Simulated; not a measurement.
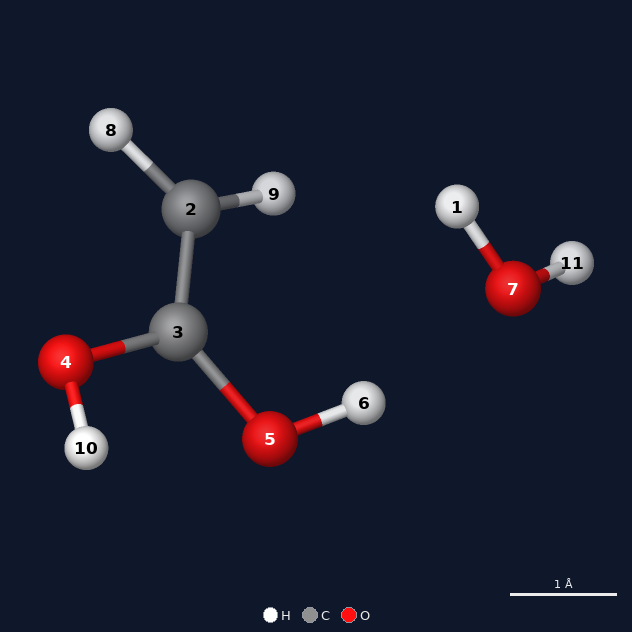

Numbered structure. The geometry was computed by an optimisation with PBE0-D4/def2-TZVP.

What are the angles C3–C2–H8, C3–C2–H9, C2–C3–O4, C2–C3–O5, O4–C3–O5, C3–O4–H10, C3–O5–H6?

```tsv
angle	degrees
C3–C2–H8	119.7
C3–C2–H9	120.5
C2–C3–O4	122.0
C2–C3–O5	126.7
O4–C3–O5	111.3
C3–O4–H10	107.3
C3–O5–H6	109.3
```

Cost: the PBE0-D4/def2-TZVP run behind this (11 atoms in its input) needed 60 s on 4 threads of Intel Xeon Platinum 8259CL. The host was shared, so the time is rough. The program was a development build.
